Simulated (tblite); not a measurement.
**C5H4IN (2-iodopyridine): IPEA1-xTB**

Aim: the vertical ionisation energy of C5H4IN (2-iodopyridine) at IPEA1-xTB, from 2 runs. Input form: an ASE script.

The calculation is run with tblite 0.8.0.

2 further runs of the same task are left out: 2 set aside as unsound or not needed.

## 1. The molecule

The species is C5H4IN (11 atoms), meant as a singlet with charge 0. As SMILES, `Ic1ccccn1`. The shape comes from a force field and isn't a relaxed structure.

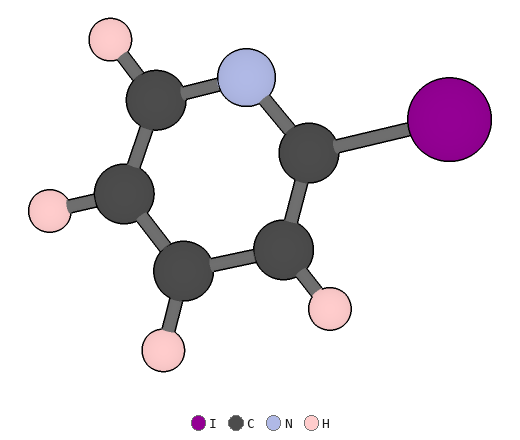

The structure, seen from a chosen angle (iodine purple, carbon dark grey, nitrogen light blue, hydrogen pink).

## 2. Energy and forces at IPEA1-xTB

File input.sdf:

```

     RDKit          3D

 11 11  0  0  0  0  0  0  0  0999 V2000
   -1.1554   -3.1866   -0.8218 I   0  0  0  0  0  0  0  0  0  0  0  0
   -0.4645   -1.2332   -0.4407 C   0  0  0  0  0  0  0  0  0  0  0  0
   -0.4661   -0.7721    0.8569 C   0  0  0  0  0  0  0  0  0  0  0  0
    0.1399    0.5143    1.1094 C   0  0  0  0  0  0  0  0  0  0  0  0
    0.5181    1.2658    0.0283 C   0  0  0  0  0  0  0  0  0  0  0  0
    0.4484    0.7469   -1.2286 C   0  0  0  0  0  0  0  0  0  0  0  0
   -0.0028   -0.5007   -1.4903 N   0  0  0  0  0  0  0  0  0  0  0  0
   -0.7495   -1.3684    1.6861 H   0  0  0  0  0  0  0  0  0  0  0  0
    0.1069    0.9116    2.1681 H   0  0  0  0  0  0  0  0  0  0  0  0
    0.9125    2.2725    0.2253 H   0  0  0  0  0  0  0  0  0  0  0  0
    0.7779    1.2930   -2.0721 H   0  0  0  0  0  0  0  0  0  0  0  0
  2  1  1  0
  3  2  2  0
  4  3  1  0
  5  4  2  0
  6  5  1  0
  7  6  2  0
  7  2  1  0
  8  3  1  0
  9  4  1  0
 10  5  1  0
 11  6  1  0
M  END
$$$$
```

File calc.py:

```python
# IPEA1-xTB energy and gradient with ASE
import json
import numpy as np
from ase.io import read
from tblite.ase import TBLite
from ase.units import Debye

molecule = read("input.sdf")
start = molecule.get_positions()

molecule.calc = TBLite(method="IPEA1-xTB", verbosity=0)
print(f"Potential energy: {molecule.get_potential_energy():.6f} eV")
print(f"Dipole: {np.linalg.norm(molecule.get_dipole_moment()) / Debye:.4f} D")
for a, q in zip(molecule, molecule.get_charges()):
    print(f"{a.symbol}{a.index + 1} {q:+.4f}")
print("Forces (eV/angstrom):")
for a, F in zip(molecule, molecule.get_forces()):
    print(f"{a.symbol:<2} {F[0]:11.6f} {F[1]:11.6f} {F[2]:11.6f}")
json.dump(dict(energy=molecule.get_potential_energy(), forces=molecule.get_forces().tolist(), dipole=molecule.get_dipole_moment().tolist(), charges=molecule.get_charges().tolist(),
               symbols=molecule.get_chemical_symbols(), start=start.tolist(), final=molecule.positions.tolist()), open("results.json", "w"))
```

Run with:

```sh
$ python calc.py
```

Standard output:

```text
Potential energy: -599.512825 eV
Dipole: 3.4709 D
I1 -0.0044
C2 +0.0813
C3 -0.0231
C4 -0.0079
C5 -0.0167
C6 +0.0573
N7 -0.2593
H8 +0.0425
H9 +0.0483
H10 +0.0419
H11 +0.0402
Forces (eV/angstrom):
I     0.183180    0.579212   -0.158058
C     0.644055    0.841412   -1.276518
C     2.047184    2.510738   -0.163580
C    -2.352103   -1.936966    1.505965
C     0.709408    1.602883    1.588562
C    -0.660022   -2.436978   -1.079597
N    -0.593184   -0.034585    2.292204
H    -0.499799   -0.561254    0.479581
H     0.379291   -0.643020   -1.814966
H    -0.174079   -0.542762   -0.461490
H     0.316071    0.621320   -0.912101
```

It took 0.75 s on 1 thread of Arm Neoverse V1, shared host.

## 3. The doublet cation at the same level

File job.py:

```python
# IPEA1-xTB energy and gradient with ASE
import json
import numpy as np
from ase.io.zmatrix import parse_zmatrix
from tblite.ase import TBLite
from ase.units import kJ, mol as mol_
from ase.units import Debye

mol = parse_zmatrix("""
I
C 1 2.10674
C 2 1.377092 1 118.72051
C 3 1.444236 2 117.5483 1 173.71367
C 4 1.369878 3 117.80751 2 8.29592
C 5 1.361585 4 120.35244 3 -6.7101
N 6 1.352248 5 123.18459 4 0.93999
H 3 1.059935 2 123.30473 7 -174.74699
H 4 1.131274 5 123.63885 6 -175.60506
H 5 1.099002 6 122.20398 7 178.34656
H 6 1.057491 7 115.21685 2 -178.64093
""")
start = mol.get_positions()

mol.calc = TBLite(method="IPEA1-xTB", charge=1, multiplicity=2, verbosity=0)
print(f"Potential energy: {mol.get_potential_energy() / (kJ / mol_):.6f} kJ/mol")
print(f"Dipole: {np.linalg.norm(mol.get_dipole_moment()) / Debye:.4f} D")
print("Charges:", np.round(mol.get_charges(), 4))
print("Forces (eV/angstrom):")
for a, F in zip(mol, mol.get_forces()):
    print(f"{a.symbol:<2} {F[0]:11.6f} {F[1]:11.6f} {F[2]:11.6f}")
json.dump(dict(energy=mol.get_potential_energy(), forces=mol.get_forces().tolist(), dipole=mol.get_dipole_moment().tolist(), charges=mol.get_charges().tolist(),
               symbols=mol.get_chemical_symbols(), start=start.tolist(), final=mol.positions.tolist()), open("results.json", "w"))
```

Run with:

```sh
$ python job.py
```

Standard output:

```text
Potential energy: -56497.571399 kJ/mol
Dipole: 14.6534 D
Charges: [ 0.2775  0.149   0.0424  0.0349  0.0421  0.1143 -0.144   0.118   0.1249
  0.1183  0.1226]
Forces (eV/angstrom):
I     1.034238   -0.185578    0.079257
C     0.078702   -2.722163   -0.081064
C     3.131549   -0.086415    0.718474
C    -2.099210    1.812428   -1.223112
C     2.162151    2.143419    0.649134
C    -3.743420   -1.768874    0.289481
N     1.092603    3.431746   -0.265807
H    -0.659285    0.597065   -0.112174
H    -0.864749   -1.745423    0.314421
H    -0.683383   -0.436741   -0.180749
H     0.550804   -1.039463   -0.187862
```

Wall time 0.73 s (1 thread of Arm Neoverse V1, shared host).

## 4. Results

Level: IPEA1-xTB.

```
                                          quantity         value
                      singlet C5H4IN: total energy  -22.03169 Eh
                     singlet C5H4IN: dipole moment        3.47 D
          singlet C5H4IN: largest force on an atom    3.399 eV/Å
                      doublet cation: total energy  -21.51879 Eh
          doublet cation: largest force on an atom    4.150 eV/Å
vertical ionisation energy (to the doublet cation)     13.957 eV
```

What this shows: The vertical ionisation energy comes to 13.96 eV (1347 kJ/mol). The largest force (singlet C5H4IN) is 3.40 eV/Å: the shape isn't a stationary point for this species at this level. No empirical shift is applied, and without it xTB methods put this difference several eV too high.
